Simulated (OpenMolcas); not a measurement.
**Single-point calculation of CH4Si (charge +1) (part 1 of 2)**

The run: single-point calculation of CH4Si, charge +1, multiplicity 2. Method and program: HF/STO-3G, ROHF (OpenMolcas 26.06).

The geometry is that of the parent species in another charge or spin state. The geometry comes from this level: GFN2-xTB.

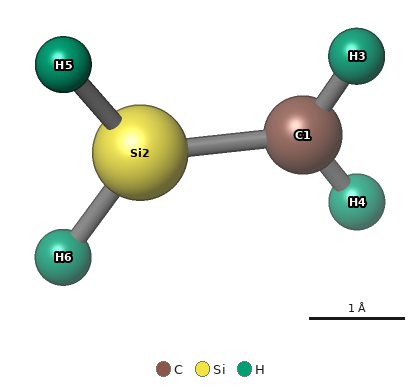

**Figure 1.** The structure as given in the input (ball-and-stick view, seen at a tilt; atoms are numbered from 1 in the order of the input). Bond lengths as drawn: C–H 1.08 Å, C–Si 1.75 Å and H–Si 1.46 Å.

**Input**
```
* CH4Si Hartree-Fock
>>> EXPORT MOLCAS_PRINT=2
&GATEWAY
BasLib=$CurrDir
Coord=geom.xyz
Basis=STO-3G
Group=NoSym
&SEWARD
&SCF
UHF
Charge=1
Spin=2
Scramble=0.25
PrOrbitals=1 1
&RASSCF
FileOrb=$Project.UnaOrb
Spin=2
Nactel=1 0 0
Inactive=11
Ras2=1
OutOrbitals=Canonical
OrbListing=Nothing
```

**File geom.xyz**
```
6

C     -0.738690    -0.547160    -0.265100
Si     0.611270     0.451760     0.218260
H     -1.408510    -0.996610     0.448130
H     -0.962920    -0.758160    -1.296740
H      0.952980     0.765970     1.600750
H      1.545870     1.084200    -0.705300
```

Machine: 1 thread of Arm Neoverse V2, 112 GiB of memory available, shared host.

Launch command:
```bash
export MOLCAS_MEM=1860
pymolcas step1.inp > step1.log
```

**What the program printed**
```
--- Start Module: gateway ---

                                              &GATEWAY

                       available to each process: 1.9 GB of memory, 1 thread

 Basis Set     1 Label: C.STO-3G
 Basis set is read from library:.
 basistype.tbl is not found

 Basis Set     2 Label: SI.STO-3G
 Basis set is read from library:.
 basistype.tbl is not found

 Basis Set     3 Label: H.STO-3G
 Basis set is read from library:.
 basistype.tbl is not found

++    Symmetry information:
      ---------------------

                    Character Table for C1

                             E
                    a        1  x, y, xy, Rz, z, xz, Ry, yz, Rx, I
--

++    Basis set information:
      ----------------------

      Basis set label: C.STO-3G.........

      Electronic valence basis set:
      ------------------
      Associated Effective Charge   6.000000 au
      Associated Actual Charge      6.000000 au
      Nuclear Model: Point charge

      Shell  nPrim  nBasis  Cartesian Spherical Contaminant
         s       6       2        X
         p       3       1        X

      Basis set label: SI.STO-3G.........

      Electronic valence basis set:
      ------------------
      Associated Effective Charge  14.000000 au
      Associated Actual Charge     14.000000 au
      Nuclear Model: Point charge

      Shell  nPrim  nBasis  Cartesian Spherical Contaminant
         s       9       3        X
         p       6       2        X

      Basis set label: H.STO-3G.........

      Electronic valence basis set:
      ------------------
      Associated Effective Charge   1.000000 au
      Associated Actual Charge      1.000000 au
      Nuclear Model: Point charge

      Shell  nPrim  nBasis  Cartesian Spherical Contaminant
         s       3       1        X
--

++    Molecular structure info:
      -------------------------

                    ************************************************
                    **** Cartesian Coordinates / bohr, angstrom ****
                    ************************************************

     Center  Label                x              y              z                     x              y              z
        1      C1              -1.395922      -1.033983      -0.500966             -0.738690      -0.547160      -0.265100
        2      SI2              1.155133       0.853703       0.412452              0.611270       0.451760       0.218260
        3      H3              -2.661698      -1.883320       0.846843             -1.408510      -0.996610       0.448130
        4      H4              -1.819655      -1.432715      -2.450483             -0.962920      -0.758160      -1.296740
        5      H5               1.800871       1.447474       3.024979              0.952980       0.765970       1.600750
        6      H6               2.921271       2.048841      -1.332824              1.545870       1.084200      -0.705300

                    ***************************************
                    *    InterNuclear Distances / bohr    *
                    ***************************************

               1 C1            2 SI2           3 H3            4 H4            5 H5            6 H6
    1 C1       0.000000
    2 SI2      3.302358        0.000000
    3 H3       2.034737        4.716798        0.000000
    4 H4       2.034491        4.719477        3.432848        0.000000
    5 H5       5.367439        2.755874        5.979380        7.168290        0.000000
    6 H6       5.369724        2.755646        7.168150        5.987218        4.539536        0.000000

                    *******************************************
                    *    InterNuclear Distances / angstrom    *
                    *******************************************

               1 C1            2 SI2           3 H3            4 H4            5 H5            6 H6
    1 C1       0.000000
    2 SI2      1.747533        0.000000
    3 H3       1.076736        2.496022        0.000000
    4 H4       1.076606        2.497440        1.816585        0.000000
    5 H5       2.840326        1.458346        3.164152        3.793296        0.000000
    6 H6       2.841536        1.458225        3.793222        3.168299        2.402219        0.000000

                    **************************************
                    *    Valence Bond Angles / degree    *
                    **************************************
                          Atom centers                 Phi
                      3 H3       1 C1       4 H4       115.05
                      5 H5       2 SI2      6 H6       110.90
--

            Nuclear Potential Energy             50.78946727 au

--- Stop Module: gateway /rc=_RC_ALL_IS_WELL_ ---

--- Start Module: seward ---

                                              &SEWARD

                       available to each process: 1.9 GB of memory, 1 thread

               SEWARD will generate:
                  Multipole Moment integrals up to order  2
                  Kinetic Energy integrals
                  Nuclear Attraction integrals (point charge)
                  One-Electron Hamiltonian integrals
                  Velocity integrals
                  Orbital angular momentum around (  0.3592   0.2649   0.1276 )
                  Velocity quadrupole around (  0.3592   0.2649   0.1276 )
                  Two-Electron Repulsion integrals

                   Integrals are discarded if absolute value <: 1.00E-14
                   Integral cutoff threshold is set to       <: 1.00E-16

            Nuclear Potential Energy             50.78946727 au

      Basis set specifications :
      Symmetry species         a
      Basis functions           18

--- Stop Module: seward /rc=_RC_ALL_IS_WELL_ ---

--- Start Module: scf ---

                                                &SCF

                       available to each process: 1.9 GB of memory, 1 thread

++    Input section:
      --------------

      Header of the integral files:

      Cartesian coordinates in angstrom:
      -----------------------------------------------------
      No.  Label        X            Y            Z
      -----------------------------------------------------
       1   C1        -0.73869000  -0.54716000  -0.26510000
       2   SI2        0.61127000   0.45176000   0.21826000
       3   H3        -1.40851000  -0.99661000   0.44813000
       4   H4        -0.96292000  -0.75816000  -1.29674000
       5   H5         0.95298000   0.76597000   1.60075000
       6   H6         1.54587000   1.08420000  -0.70530000
      -----------------------------------------------------
      Nuclear repulsion energy =   50.78946727
--

++    Orbital specifications:
      -----------------------

      Symmetry species               1
                                     a
      Frozen orbitals                0
      Start temperature = 0.500
      End temperature   = 0.010
      Temperature Factor= 0.460
      Deleted orbitals               0
      Total number of orbitals      18
      Number of basis functions     18
--

      Molecular charge                           1.000

++    Optimization specifications:
      ----------------------------

      SCF Algorithm: Conventional USCF
      D(i)-D(i-1) density differences are used
      Number of density matrices in core                 5
      Maximum number of NDDO SCF iterations            400
      Maximum number of HF SCF iterations              400
      Threshold for SCF energy change             1.00E-09
      Threshold for density matrix                1.00E-04
      Threshold for Fock matrix                   1.50E-04
      Threshold for linear dependence             1.00E-09
      Threshold at which DIIS is turned on        1.50E-01
      Maximum depth in the DIIS procedure                5
      Maximum depth in the BFGS Hessian update          30
      Threshold at which QNR/C2DIIS is turned on  7.50E-02
      Threshold for Norm(delta) (QNR/C2DIIS)      1.00E-03
      All orbitals punched on: UHFORB
--

      Input vectors read from INPORB
      Orbital file label: *Guess orbitals
      Start orbitals are scrambled in order to introduce symmetry breaking

++ Convergence information
                               UHF SCF        iterations: Energy and convergence statistics

Iter     Tot. SCF        One-elec.       Two-elec.     Energy      Max Dij or  Max Fij      DNorm      TNorm      AccCon     Time
         Energy          Energy          Energy        Change      Delta Norm                                                in Sec.
   1  -321.021257070  -542.700485368   170.889761027   0.00E+00    1.99E-01*   1.37E+01*    7.71E+00   6.32E+01   None         0.
   2  -322.377922304  -541.933917962   168.766528388  -1.36E+00*   3.13E-01*   3.51E-01*    5.08E+00   6.28E+01   EDIIS        0.
   3  -324.538211692  -544.812089681   169.484410718  -2.16E+00*   1.28E-01*   6.72E-02*    5.17E+00   6.30E+01   EDIIS        0.
   4  -324.994669035  -544.281904966   168.497768661  -4.56E-01*   1.49E-01*   3.86E-02*    1.26E+00   6.28E+01   EDIIS        0.
   5  -325.049360908  -544.484585403   168.645757224  -5.47E-02*   7.11E-02*   3.43E-02*    4.04E-01   6.28E+01   EDIIS        0.
   6  -325.055165835  -544.466858574   168.622225469  -5.80E-03*   5.92E-02*   1.55E-02*    2.06E-01   6.28E+01   EDIIS        0.

       Fermi aufbau procedure completed!
      nOcc(alpha)=   12
      nOcc(beta) =   11

   7  -325.057599920  -544.451220222   168.604153031  -2.43E-03*   9.58E-03*   3.16E-02*    1.34E-01   6.28E+01   c2DIIS       0.
   8  -325.059591864  -544.414300979   168.565241844  -1.99E-03*   1.15E-02*   1.94E-03*    4.68E-02   6.28E+01   QNRc2DIIS    0.
   9  -325.059633138  -544.414758851   168.565658442  -4.13E-05*   1.31E-02*   1.00E-03*    1.80E-02   6.28E+01   QNRc2DIIS    0.
  10  -325.059651310  -544.412611400   168.563492820  -1.82E-05*   2.35E-03*   2.88E-04*    2.13E-02   6.28E+01   QNRc2DIIS    0.
  11  -325.059652431  -544.412535560   168.563415859  -1.12E-06*   2.14E-03*   1.32E-04     3.87E-03   6.28E+01   QNRc2DIIS    0.
  12  -325.059652838  -544.412021288   168.562901179  -4.08E-07*   5.09E-04    4.18E-05     3.37E-03   6.28E+01   QNRc2DIIS    0.
  13  -325.059652866  -544.411947841   168.562827705  -2.77E-08*   6.89E-05    6.57E-06     8.72E-04   6.28E+01   QNRc2DIIS    0.
  14  -325.059652867  -544.411936844   168.562816707  -8.02E-10    2.87E-05    2.73E-06     1.18E-04   6.28E+01   QNRc2DIIS    0.

       Convergence after  14 Iterations
--

 *****************************************************************************************************************************
 *                                             SCF/KS-DFT Program, Final results                                             *
 *                                                       Final Results                                                       *
 *****************************************************************************************************************************

::    Total SCF energy                               -325.0596528669
      One-electron energy                            -544.4119368438
      Two-electron energy                             168.5628167065
      Nuclear repulsion energy                         50.7894672704
      Kinetic energy (interpolated)                   320.1252541814
      Virial theorem                                    1.0154139626
      Total spin, S(S+1)                                0.7596836560
      Total spin, S                                     0.5048301628
      Max non-diagonal density matrix element           0.0000117942
      Max non-diagonal Fock matrix element              0.0000023749

      All orbitals with orbital energies smaller than  E(LUMO)+0.5 are printed

++    Molecular orbitals:
      -------------------

      Title: UHF orbitals (alpha)

      Molecular orbitals for symmetry species 1: a

          Orbital            1         2         3         4         5         6         7         8         9        10
          Energy          -68.3596  -11.2857   -6.3340   -4.3606   -4.3570   -4.3566   -1.1853   -0.9307   -0.8104   -0.7419
          Occ. No.          1.0000    1.0000    1.0000    1.0000    1.0000    1.0000    1.0000    1.0000    1.0000    1.0000

          Orbital           11        12        13        14        15        16
          Energy           -0.7032   -0.6258   -0.0893    0.1220    0.2477    0.3520
          Occ. No.          1.0000    1.0000    0.0000    0.0000    0.0000    0.0000

--

      All orbitals with orbital energies smaller than  E(LUMO)+0.5 are printed

++    Molecular orbitals:
      -------------------

      Title: UHF orbitals (beta)
```

The OpenMolcas run behind this (6 atoms in its input) needed 2 s (wall time) on one thread of Arm Neoverse V2. The machine was shared, so the time is rough.
